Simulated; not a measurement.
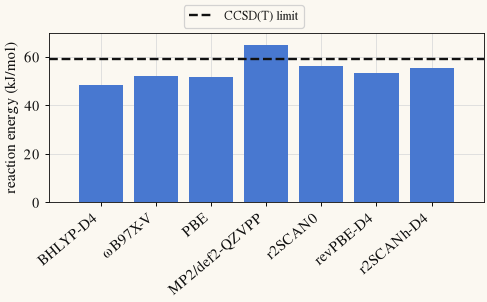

Electronic reaction energy of C₄H₉Cl (CC(C)CCl) + Si₂H₅OCl (O[SiH]([SiH3])Cl) → CH₇ClOSi₂ (CO[SiH]([SiH3])Cl) + C₃H₇Cl (CCCCl) (SMILES in brackets) at several levels (functionals in def2-TZVPP unless a basis is named), isolated molecules at PBE0-D4 triple-zeta geometries, minima by their frequencies, no zero-point or thermal terms. The line is frozen-core CCSD(T) at the basis limit (MP2 extrapolated from triple and quadruple zeta, plus CCSD(T) less MP2 in a smaller set). No dispersion term is added to PBE and r2SCAN0. The distance of MP2/def2-QZVPP to the limit includes basis error.

What range do the values span, the line included?

Answer. From 48.4 kJ/mol (BHLYP-D4) to 64.6 kJ/mol (MP2/def2-QZVPP).

What do zero-point energy and temperature add?

Answer. Zero-point change 1.5 kJ/mol; at 298.15 K and 1 bar the CCSD(T) limit plus thermal terms gives an enthalpy of reaction of 61.5 and a free energy of 57.8 kJ/mol (harmonic PBE0-D4 modes, ideal gas).

Known limits of this run: one conformer of each flexible molecule.
